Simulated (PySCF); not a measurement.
C7H8F (SMILES F[C]1C=CC=CCC1) (doublet)

```xyz
16

F    -0.7463    2.6697    0.7977
C    -0.2721    1.4847    0.3327
C     1.0611    1.2617    0.4397
C     1.7593    0.1260    0.0083
C     1.2405   -1.0978   -0.4503
C    -0.0334   -1.5602   -0.3763
C    -1.1894   -0.8444    0.2361
C    -1.3170    0.6070   -0.2529
H     1.6476    2.0694    0.8583
H     2.8373    0.2055    0.0279
H     1.9752   -1.7732   -0.8725
H    -0.2365   -2.5491   -0.7624
H    -1.0841   -0.8400    1.3264
H    -2.1104   -1.3787   -0.0033
H    -1.2452    0.6203   -1.3454
H    -2.2942    1.0082    0.0245
```

Geometry: GFN2-xTB.

Level of theory: UKS B3LYP, pcH-1 on C F H, non-relativistic, mean-field spin-orbit, GIAO in PySCF 2.14.0, density-fitted response routines.

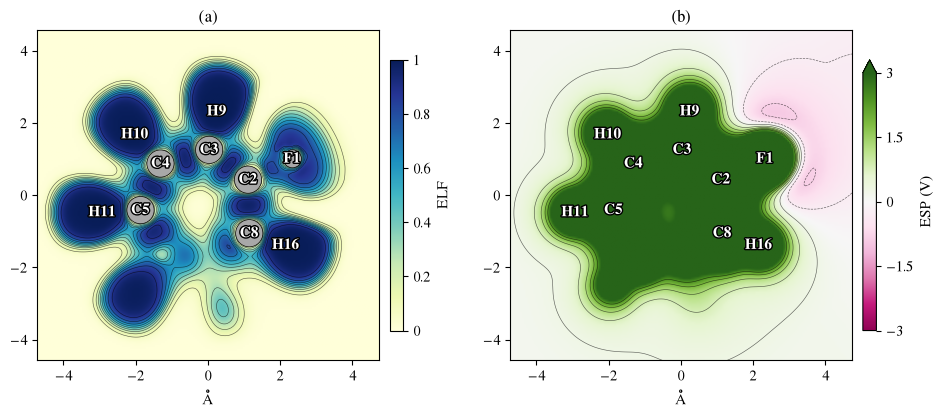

Figure 1. (a) ELF; (b) molecular electrostatic potential on the plane of atoms C2, C3 and H9. Grey discs cover the atomic cores in the ELF map.

What does the map show?

Atoms in the plane: F, C and H.
C–C (1.36 Å): the ELF peaks at about 0.95 between the atoms (localised, covalent bonding).
C–F (1.36 Å): the ELF peaks at about 0.85 between the atoms (a shared but strongly polarised pair).
C–H (1.08 Å): the ELF climbs to about 1 towards the hydrogen, as it does in any bond to H: an ordinary covalent bond to hydrogen.
C–C (1.40 Å): the ELF peaks at about 0.95 between the atoms; localised, covalent bonding.
C–C (1.48 Å): the ELF peaks at about 0.95 between the atoms: a shared electron pair.
The ELF also peaks beside F1, away from the bonds: non-bonding electrons, paired or unpaired.
In this plane, outside the dense part of the molecule, the potential is most negative (−0.9 V) near F1.

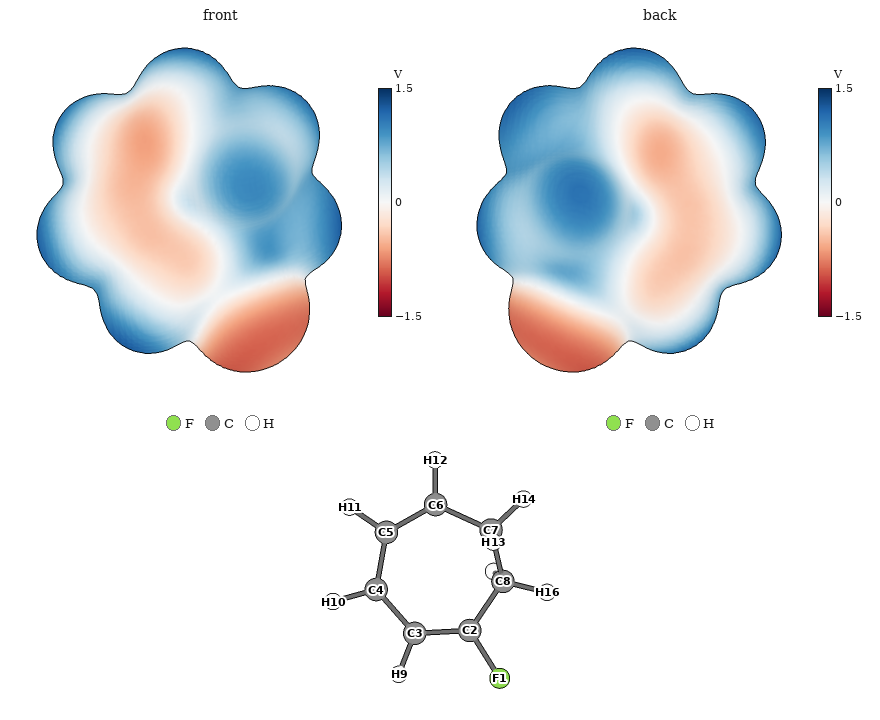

Figure 2. The molecular electrostatic potential painted on the density surface at 0.004 e/bohr³, seen from the front and from behind; red is negative and blue positive. The bare structure is drawn below in the same view.

Where is the surface potential most negative and most positive?

The most negative region (about −0.9 V) lies over F1, the most positive (about +1.2 V) over the H atoms.

Timing: the PySCF run behind this (16 atoms in its input) needed 78 s of wall time on one thread of Arm Neoverse V1, with a peak memory of 0.96 GiB. The host was shared with other jobs, which can slow a run.
